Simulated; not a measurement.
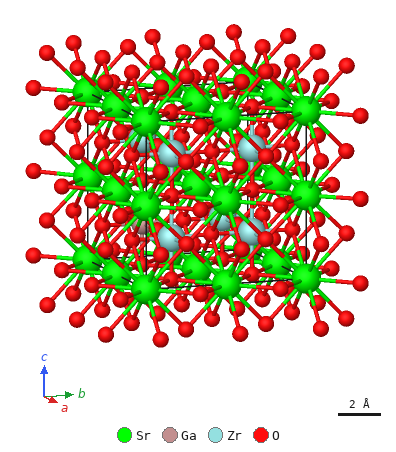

This is the input geometry for a relaxation of a defect cell of composition Sr$_{8}$GaZr$_{6}$O$_{24}$. The picture is a ball-and-stick view of the cell of the calculation, seen slightly off an axis.

These are results of DFT, PBEsol, PAW, plane waves, not measurements.

The input:
```yaml
crystal:
  lattice:
    - [8.260000, 0.000000, 0.000000]
    - [0.000000, 8.260000, 0.000000]
    - [0.000000, 0.000000, 8.260000]
  atoms:
    - { symbol: Sr, position: [0.998791, 0.999861, 0.000348] }
    - { symbol: Sr, position: [0.001707, 0.999959, 0.497117] }
    - { symbol: Sr, position: [0.004498, 0.500986, 0.998277] }
    - { symbol: Sr, position: [0.004141, 0.500217, 0.498348] }
    - { symbol: Sr, position: [0.499584, 0.999154, 0.002473] }
    - { symbol: Sr, position: [0.499939, 0.000355, 0.499911] }
    - { symbol: Sr, position: [0.498768, 0.499254, 0.004049] }
    - { symbol: Sr, position: [0.503593, 0.497323, 0.500703] }
    - { symbol: Ga, position: [0.254634, 0.247172, 0.246952], spin: 0.077 }
    - { symbol: Zr, position: [0.249432, 0.249428, 0.748821] }
    - { symbol: Zr, position: [0.254900, 0.748026, 0.251812] }
    - { symbol: Zr, position: [0.748473, 0.248973, 0.247630] }
    - { symbol: Zr, position: [0.753099, 0.250438, 0.752529] }
    - { symbol: Zr, position: [0.746956, 0.751134, 0.251335] }
    - { symbol: Zr, position: [0.753789, 0.750535, 0.751538] }
    - { symbol: O, position: [0.252149, 0.246584, 0.000595], spin: 0.077 }
    - { symbol: O, position: [0.249123, 0.247998, 0.503686], spin: 0.077 }
    - { symbol: O, position: [0.248630, 0.748645, 0.999062], spin: 0.077 }
    - { symbol: O, position: [0.247143, 0.749343, 0.498647], spin: 0.077 }
    - { symbol: O, position: [0.752254, 0.247826, 0.000763] }
    - { symbol: O, position: [0.751362, 0.251755, 0.500226] }
    - { symbol: O, position: [0.750622, 0.753299, 0.998313] }
    - { symbol: O, position: [0.753211, 0.753146, 0.503002] }
    - { symbol: O, position: [0.002341, 0.251045, 0.255321], spin: 0.077 }
    - { symbol: O, position: [0.003241, 0.247748, 0.746126] }
    - { symbol: O, position: [0.001347, 0.744998, 0.252194] }
    - { symbol: O, position: [0.999688, 0.748707, 0.746507], spin: 0.077 }
    - { symbol: O, position: [0.500733, 0.251705, 0.249546], spin: 0.077 }
    - { symbol: O, position: [0.504394, 0.252422, 0.752073] }
    - { symbol: O, position: [0.503065, 0.753717, 0.250603] }
    - { symbol: O, position: [0.503157, 0.749623, 0.748244], spin: 0.077 }
    - { symbol: O, position: [0.253539, 0.999904, 0.250764], spin: 0.077 }
    - { symbol: O, position: [0.251287, 0.998914, 0.745472], spin: 0.077 }
    - { symbol: O, position: [0.250350, 0.505435, 0.250855], spin: 0.077 }
    - { symbol: O, position: [0.248283, 0.496642, 0.747400], spin: 0.077 }
    - { symbol: O, position: [0.752216, 0.002805, 0.250448] }
    - { symbol: O, position: [0.751766, 0.000243, 0.755741] }
    - { symbol: O, position: [0.748348, 0.497511, 0.254734] }
    - { symbol: O, position: [0.751435, 0.501519, 0.748025] }
  symmetry: { detect: false }
kpoints:
  mp_grid: { grid: [1, 1, 1], shift: [0.25, 0.25, 0.25] }
hamiltonian:
  xc: pbesol
magnetization:
  spin_polarized: true
scf:
  occupations: { method: fermi_dirac, width: 0.01 }
relax:
  f_tol: 0.03
  max_steps: 80
  escape_saddle: false
  adjacent_minimum: "off"
output:
  forces: true
  eigenvalues: true
  populations: true
```

Launched with:
```bash
dft run in.yaml --threads 7 --pin off --max-ram 13300MiB --runs-dir r --events-out ev --progress --plain
```

Question: Where does the relaxation end?

Answer: The atom that moves furthest is O31 (0.57 Å along [1 −3 3]). Largest moves by element: O 0.57 Å, Sr 0.51 Å, Ga 0.04 Å, Zr 0.04 Å. The cell stays as it was. Among the contacts that change: Sr4–O21 2.928 → 3.644 Å, Sr3–O27 2.918 → 3.533 Å, Sr2–O37 2.971 → 3.557 Å, Sr5–O22 2.903 → 3.468 Å. Among the angles between lasting bonds that change: Zr14–O22–Zr15 178.9° → 152.2°, Zr14–O23–Zr15 178.3° → 152.2°, Zr13–O39–Zr15 177.9° → 152.8°. Over 12 geometry steps the energy falls by 2.223 eV per cell of the calculation. The largest force component goes from 1.7 to 0.03 eV/Å. The program noted that the starting moments weren't kept. Cost: 2 min on 7 threads of Arm Neoverse-V2, peak memory 1.7 GiB.

The structure at the end:

```
CELL_PARAMETERS angstrom
8.26000 0.00000 0.00000
0.00000 8.26000 0.00000
0.00000 0.00000 8.26000
ATOMIC_POSITIONS crystal
Sr 0.99260 0.98486 0.98353
Sr 0.02121 0.01491 0.49726
Sr 0.00901 0.49551 0.00604
Sr 0.04009 0.53896 0.52969
Sr 0.46260 0.96086 0.97091
Sr 0.49355 0.00392 0.49451
Sr 0.48119 0.48487 0.00298
Sr 0.51022 0.51498 0.51706
Ga 0.25142 0.24986 0.25030
Zr 0.25130 0.24983 0.75016
Zr 0.25134 0.74976 0.25023
Zr 0.75116 0.24986 0.25024
Zr 0.75131 0.24982 0.75025
Zr 0.75136 0.74984 0.25025
Zr 0.75138 0.74985 0.75029
O 0.27008 0.22371 0.00655
O 0.23246 0.27601 0.49395
O 0.20730 0.77666 0.01230
O 0.29548 0.72323 0.48821
O 0.74360 0.29956 0.00046
O 0.75911 0.20017 0.50008
O 0.80649 0.72199 0.00184
O 0.69624 0.77772 0.49866
O 0.00761 0.25161 0.23487
O 0.00011 0.20533 0.76549
O 0.00062 0.74904 0.30261
O 0.98353 0.79813 0.70485
O 0.49505 0.24798 0.26566
O 0.50254 0.29441 0.73504
O 0.50208 0.75061 0.19798
O 0.51910 0.70167 0.79561
O 0.25443 0.00528 0.27730
O 0.29053 0.01273 0.71530
O 0.24815 0.49443 0.22312
O 0.21223 0.48693 0.78529
O 0.76284 0.00009 0.21155
O 0.70837 0.00085 0.79288
O 0.73995 0.49959 0.28909
O 0.79435 0.49890 0.70777
```

The end point in the same view:

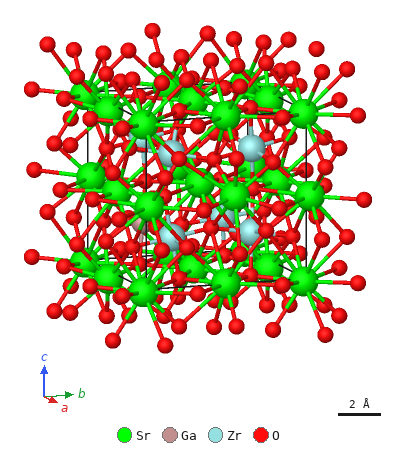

Limits of the set-up: the periodic images lie only 8.3 Å apart, so the values are limited by the cell's size.
